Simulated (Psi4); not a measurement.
# Energy and gradient calculation of AlNH3Br

AlNH3Br, computed with PBE0/def2-SVPD, RKS (Psi4 1.11).

The geometry comes from this level: PBE0-D4/def2-TZVP.

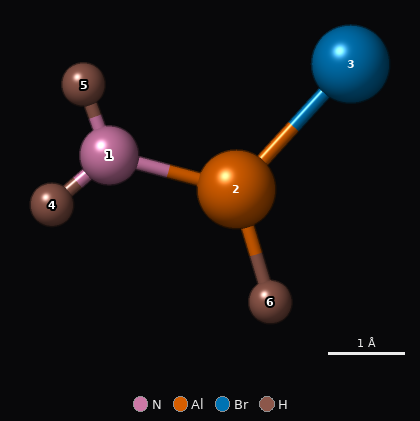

*The input geometry (ball-and-stick view, seen at a tilt; atoms are numbered from 1 in the order of the input). Sticks mark near contacts.*

The input (job.dat)
```
memory 1600 mb

molecule {
  0 1
  N     -0.538600     0.312000    -0.787000
  Al     0.365200    -0.088000     0.664600
  Br     1.477000    -2.053200     0.688500
  H     -1.070300     1.158600    -0.909700
  H     -0.597900    -0.268200    -1.607800
  H      0.406800     0.874700     1.905200
  units angstrom
  symmetry c1
}

set globals {
  basis       def2-SVPD
  scf_type    df
  level_shift 0.5
}

energy_value, wavefunction = gradient("pbe0", return_wfn=True)
print_variables()
```

Run on 1 thread of AMD EPYC (Zen 3), 64 GiB of memory available, shared host.

Command:
```bash
psi4 -n 1 job.dat job.out
```

Log
```
Psi4 1.11 release

gradient() will perform analytic gradient computation.

   => Loading Basis Set <=

    Name: DEF2-SVPD
    Role: ORBITAL
    Keyword: BASIS

         ---------------------------------------------------------
                                   SCF
                              RKS Reference
                        1 Threads,   1525 MiB Core
         ---------------------------------------------------------

  ==> Geometry <==

    Molecular point group: c1
    Full point group: C1

    Geometry (in Angstrom), charge = 0, multiplicity = 1:

       Center              X                  Y                   Z               Mass
    ------------   -----------------  -----------------  -----------------  -----------------
         N           -1.495291908439     1.599450072673    -1.280219381609    14.003074004430
         AL          -0.591491908439     1.199450072673     0.171380618391    26.981538530000
         BR           0.520308091561    -0.765749927327     0.195280618391    78.918337600000
         H           -2.026991908439     2.446050072673    -1.402919381609     1.007825032230
         H           -1.554591908439     1.019250072673    -2.101019381609     1.007825032230
         H           -0.549891908439     2.162150072673     1.411980618391     1.007825032230

  Running in c1 symmetry.

  Rotational constants: A =      0.71851  B =      0.07898  C =      0.07116 [cm^-1]
  Rotational constants: A =  21540.49132  B =   2367.85999  C =   2133.34943 [MHz]
  Nuclear repulsion =  205.868110537006402

  Charge       = 0
  Multiplicity = 1
  Electrons    = 58
  Nalpha       = 29
  Nbeta        = 29

  ==> Algorithm <==

  SCF Algorithm Type is DF.
  DIIS enabled.
  MOM disabled.
  Fractional occupation disabled.
  Guess Type is SAD.
  Energy threshold   = 1.00e-08
  Density threshold  = 1.00e-08
  Integral threshold = 1.00e-12

  ==> Primary Basis <==

  Basis Set: DEF2-SVPD
    Blend: DEF2-SVPD
    Number of shells: 45
    Number of basis functions: 109
    Number of Cartesian functions: 117
    Spherical Harmonics?: true
    Max angular momentum: 2

  ==> DFT Potential <==

   => LibXC <=

    Version 7.1.2

   => Composite Functional: PBE0 <=

    PBE0 Hyb-GGA Exchange-Correlation Functional

    Deriv               =              1
    GGA                 =           TRUE
    Meta                =          FALSE

    Exchange Hybrid     =           TRUE
    MP2 Hybrid          =          FALSE

   => Exchange Functionals <=

    0.7500   Perdew, Burke & Ernzerhof

   => Exact (HF) Exchange <=

    0.2500               HF

   => Correlation Functionals <=

    1.0000   Perdew, Burke & Ernzerhof

   => LibXC Density Thresholds  <==

    XC_HYB_GGA_XC_PBEH:  1.00E-15

   => Molecular Quadrature <=

    Radial Scheme          =       TREUTLER
    Pruning Scheme         =           NONE
    Nuclear Scheme         =       TREUTLER

    Blocking Scheme        =         OCTREE
    BS radius alpha        =              1
    Pruning alpha          =              1
    Radial Points          =             75
    Spherical Points       =            302
    Total Points           =         131191
    Total Blocks           =           1048
    Max Points             =            256
    Max Functions          =            106
    Weights Tolerance      =       1.00E-15

   => Loading Basis Set <=

    Name: (DEF2-SVPD AUX)
    Role: JKFIT
    Keyword: DF_BASIS_SCF

  ==> Integral Setup <==

  DFHelper Memory: AOs need 0.050 GiB; user supplied 0.791 GiB.
  SCF_SUBTYPE=INCORE selected. In-core MEM_DF algorithm will be used.
  Using in-core AOs.

  ==> MemDFJK: Density-Fitted J/K Matrices <==

    J tasked:                   Yes
    K tasked:                   Yes
    wK tasked:                   No
    Memory [MiB]:               810
    Algorithm:                 Core
    Schwarz Cutoff:           1E-12
    Mask sparsity (%):       2.9795
    Fitting Condition:        1E-10

   => Auxiliary Basis Set <=

  Basis Set: (DEF2-SVPD AUX)
    Blend: DEF2-UNIVERSAL-JKFIT
    Number of shells: 141
    Number of basis functions: 525
    Number of Cartesian functions: 679
    Spherical Harmonics?: true
    Max angular momentum: 5

  Cached 100.0% of DFT collocation blocks in 0.326 [GiB].

  Minimum eigenvalue in the overlap matrix is 1.6408037978E-04.
  Reciprocal condition number of the overlap matrix is 2.2506405128E-05.
    Using symmetric orthogonalization.

  ==> Pre-Iterations <==

  SCF Guess: Superposition of Atomic Densities via on-the-fly atomic UHF (no occupation information).

   -------------------------
    Irrep   Nso     Nmo
   -------------------------
     A        109     109
   -------------------------
    Total     109     109
   -------------------------

  ==> Iterations <==

                           Total Energy        Delta E     RMS |[F,P]|

   @DF-RKS iter SAD: -2870.40071988954696   -2.87040e+03   0.00000e+00
   @DF-RKS iter   1: -2871.79912871693205   -1.39841e+00   1.42110e-02 ADIIS/DIIS/SHIFT
   @DF-RKS iter   2: -2872.19515173419995   -3.96023e-01   8.76974e-03 ADIIS/DIIS
   @DF-RKS iter   3: -2872.34327042390623   -1.48119e-01   6.96421e-04 ADIIS/DIIS
   @DF-RKS iter   4: -2872.34629842870845   -3.02800e-03   1.27399e-04 ADIIS/DIIS
   @DF-RKS iter   5: -2872.34635241864316   -5.39899e-05   8.42788e-05 DIIS
   @DF-RKS iter   6: -2872.34639008255317   -3.76639e-05   8.37077e-06 DIIS
   @DF-RKS iter   7: -2872.34639068627803   -6.03725e-07   2.90122e-06 DIIS
   @DF-RKS iter   8: -2872.34639075413361   -6.78556e-08   8.99016e-07 DIIS
   @DF-RKS iter   9: -2872.34639076069334   -6.55973e-09   1.47043e-07 DIIS
   @DF-RKS iter  10: -2872.34639076084659   -1.53250e-10   2.47131e-08 DIIS
   @DF-RKS iter  11: -2872.34639076085887   -1.22782e-11   5.25716e-09 DIIS
  Energy and wave function converged.

  ==> Post-Iterations <==

   Electrons on quadrature grid:
      Ntotal   =   57.9999814417 ; deviation = -1.856e-05

    Orbital Energies [Eh]
    ---------------------

    Doubly Occupied:

       1A   -483.187360     2A    -62.620092     3A    -56.408716
       4A    -56.407463     5A    -56.407227     6A    -56.176182
       7A    -14.380257     8A     -8.764973     9A     -6.574879
      10A     -6.569808    11A     -6.568966    12A     -4.205128
      13A     -2.741150    14A     -2.737224    15A     -2.734220
      16A     -2.661360    17A     -2.659939    18A     -2.659283
      19A     -2.655233    20A     -2.655183    21A     -0.855413
      22A     -0.781362    23A     -0.506594    24A     -0.468542
      25A     -0.384875    26A     -0.344229    27A     -0.321859
      28A     -0.308165    29A     -0.289706

    Virtual:

      30A     -0.024759    31A     -0.011934    32A      0.016630
      33A      0.041046    34A      0.059676    35A      0.065258
      36A      0.070557    37A      0.082196    38A      0.092417
      39A      0.096288    40A      0.111463    41A      0.119241
      42A      0.129427    43A      0.137661    44A      0.170389
      45A      0.191794    46A      0.193434    47A      0.217320
      48A      0.223350    49A      0.228975    50A      0.237882
      51A      0.245994    52A      0.264368    53A      0.281900
      54A      0.282157    55A      0.312828    56A      0.343124
      57A      0.372420    58A      0.373879    59A      0.378639
      60A      0.385676    61A      0.403765    62A      0.409006
      63A      0.459055    64A      0.472672    65A      0.493884
      66A      0.494195    67A      0.522815    68A      0.566938
      69A      0.633469    70A      0.656733    71A      0.669671
      72A      0.683930    73A      0.742804    74A      0.743741
      75A      0.767652    76A      0.772669    77A      0.800245
      78A      0.807622    79A      0.821936    80A      0.850074
      81A      0.929799    82A      0.978595    83A      1.049213
      84A      1.051406    85A      1.059647    86A      1.128018
      87A      1.166240    88A      1.322577    89A      1.540202
      90A      1.583292    91A      1.661754    92A      1.748664
      93A      1.763754    94A      1.770198    95A      1.897756
      96A      2.013562    97A      2.125589    98A      2.248926
      99A      2.389181   100A      2.531351   101A      2.659401
     102A      2.915957   103A      3.237129   104A      3.504538
     105A      3.597742   106A      3.605937   107A      3.625856
     108A      3.651006   109A      3.763087

    Final Occupation by Irrep:
              A
    DOCC [    29 ]
    NA   [    29 ]
    NB   [    29 ]

  @DF-RKS Final Energy: -2872.34639076085887

   => Energetics <=

    Nuclear Repulsion Energy =            205.8681105370064017
    One-Electron Energy =               -4406.1744016229513363
    Two-Electron Energy =                1416.6918038293163136
    DFT Exchange-Correlation Energy =     -88.7319035042302602
    Empirical Dispersion Energy =           0.0000000000000000
    VV10 Nonlocal Energy =                  0.0000000000000000
    Total Energy =                      -2872.3463907608593217

Computation Completed

Properties will be evaluated at   0.000000,   0.000000,   0.000000 [a0]

Properties computed using the SCF density matrix

 Multipole Moments:

 ------------------------------------------------------------------------------------
     Multipole            Electronic (a.u.)      Nuclear  (a.u.)        Total (a.u.)
 ------------------------------------------------------------------------------------

 L = 1.  Multiply by 2.5417464519 to convert [e a0] to [Debye]
 Dipole X            :          7.1999764           -7.7046604           -0.5046840
 Dipole Y            :        -10.0490585           10.6111981            0.5621396
 Dipole Z            :          3.3562499           -3.7619234           -0.4056735
 Magnitude           :                                                    0.8574835

 ------------------------------------------------------------------------------------

	total time  =          9 seconds =       0.15 minutes

         ------------------------------------------------------------
                                   SCF GRAD
         ------------------------------------------------------------

  ==> Geometry <==

    Molecular point group: c1
    Full point group: C1

    Geometry (in Angstrom), charge = 0, multiplicity = 1:

       Center              X                  Y                   Z               Mass
    ------------   -----------------  -----------------  -----------------  -----------------
         N           -1.495291908439     1.599450072673    -1.280219381609    14.003074004430
         AL          -0.591491908439     1.199450072673     0.171380618391    26.981538530000
         BR           0.520308091561    -0.765749927327     0.195280618391    78.918337600000
         H           -2.026991908439     2.446050072673    -1.402919381609     1.007825032230
         H           -1.554591908439     1.019250072673    -2.101019381609     1.007825032230
         H           -0.549891908439     2.162150072673     1.411980618391     1.007825032230

  Nuclear repulsion =  205.868110537006402

  ==> Basis Set <==

  Basis Set: DEF2-SVPD
    Blend: DEF2-SVPD
    Number of shells: 45
    Number of basis functions: 109
    Number of Cartesian functions: 117
    Spherical Harmonics?: true
    Max angular momentum: 2

  ==> DFJKGrad: Density-Fitted SCF Gradients <==

    Gradient:                    1
    J tasked:                  Yes
    K tasked:                  Yes
    wK tasked:                  No
    Integrals threads:           1
    Memory [MiB]:             1144
    Schwarz Cutoff:          1E-12
    Fitting Condition:       1E-10

   => Auxiliary Basis Set <=

  Basis Set: (DEF2-SVPD AUX)
    Blend: DEF2-UNIVERSAL-JKFIT
    Number of shells: 141
    Number of basis functions: 525
    Number of Cartesian functions: 679
    Spherical Harmonics?: true
    Max angular momentum: 5

  ==> DFT Potential <==

   => LibXC <=

    Version 7.1.2

   => Composite Functional: PBE0 <=

    PBE0 Hyb-GGA Exchange-Correlation Functional

    Deriv               =              1
    GGA                 =           TRUE
    Meta                =          FALSE

    Exchange Hybrid     =           TRUE
    MP2 Hybrid          =          FALSE

   => Exchange Functionals <=

    0.7500   Perdew, Burke & Ernzerhof

   => Exact (HF) Exchange <=

    0.2500               HF

   => Correlation Functionals <=

    1.0000   Perdew, Burke & Ernzerhof

   => LibXC Density Thresholds  <==

    XC_HYB_GGA_XC_PBEH:  1.00E-15

   => Molecular Quadrature <=

    Radial Scheme          =       TREUTLER
    Pruning Scheme         =           NONE
    Nuclear Scheme         =       TREUTLER

    Blocking Scheme        =         OCTREE
    BS radius alpha        =              1
    Pruning alpha          =              1
    Radial Points          =             75
    Spherical Points       =            302
    Total Points           =         131191
    Total Blocks           =           1048
    Max Points             =            256
    Max Functions          =            106
    Weights Tolerance      =       1.00E-15

  -Total Gradient:
     Atom            X                  Y                   Z
    ------   -----------------  -----------------  -----------------
       1        0.001077438764    -0.000546840193     0.001650837512
       2       -0.002606085012    -0.000021038675    -0.005603443335
       3       -0.001160271928     0.002013084716    -0.000065907493
       4        0.002428774938    -0.003697515373     0.000765138516
       5        0.000428279439     0.002544611668     0.003957435828
       6       -0.000132611227    -0.000256522080    -0.000585682961

	total time  =          2 seconds =       0.03 minutes

  Variable Map:
  ----------------------------------------------------------------------------
  "CURRENT ENERGY"              =>   -2872.346390760859
  "CURRENT REFERENCE ENERGY"    =>   -2872.346390760859
  "DD SOLVATION ENERGY"         =>       0.000000000000
  "DFT FUNCTIONAL TOTAL ENERGY" =>   -2872.346390760859
  "DFT TOTAL ENERGY"            =>   -2872.346390760859
  "DFT VV10 ENERGY"             =>       0.000000000000
  "DFT XC ENERGY"               =>     -88.731903504230
  "GRID ELECTRONS ALPHA"        =>      28.999990720838
  "GRID ELECTRONS BETA"         =>      28.999990720838
  "GRID ELECTRONS TOTAL"        =>      57.999981441676
  "NUCLEAR REPULSION ENERGY"    =>     205.868110537006
  "ONE-ELECTRON ENERGY"         =>   -4406.174401622951
  "PCM POLARIZATION ENERGY"     =>       0.000000000000
  "PE ENERGY"                   =>       0.000000000000
  "SCF ITERATION ENERGY"        =>   -2872.346390760859
  "SCF ITERATIONS"              =>      11.000000000000
  "SCF TOTAL ENERGY"            =>   -2872.346390760859
  "TWO-ELECTRON ENERGY"         =>    1416.691803829316
  "XC GRID RADIAL POINTS"       =>      75.000000000000
  "XC GRID SPHERICAL POINTS"    =>     302.000000000000
  "XC GRID TOTAL POINTS"        =>  131191.000000000000

  Array Variable Map:
  ----------------------------------------------------------------------------
  "CURRENT DIPOLE"              =>      -0.504683989451 ... -0.405673547854 1 by 3
  "CURRENT GRADIENT"            =>       0.001077438764 ... -0.000585682961 6 by 3
  "DFT TOTAL GRADIENT"          =>       0.001077438764 ... -0.000585682961 6 by 3
  "SCF DIPOLE"                  =>      -0.504683989451 ... -0.405673547854 1 by 3
  "SCF TOTAL ENERGIES"          =>   -2870.400719889547 ... -2872.346390760859 1 by 12
  "SCF TOTAL GRADIENT"          =>       0.001077438764 ... -0.000585682961 6 by 3

    Psi4 run time: 0:00:11.68
```

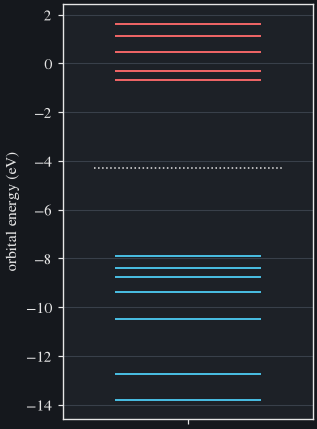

*Orbital energies near the frontier; the dotted line parts filled from empty levels, and levels within 0.02 eV of each other stand side by side.*

Highest filled −7.88 eV, lowest empty −0.67 eV, 7.21 eV apart.

Summary

| quantity | value |
| --- | --- |
| outcome | converged |
| total energy | −2872.346391 hartree |
| basis functions | 109 |
| largest force | 0.318 eV/Å |
| HOMO | −7.88 eV |
| LUMO | −0.67 eV |
| dipole moment | 2.18 D |
| wall time | 14 s |
| peak memory | 0.59 GiB |
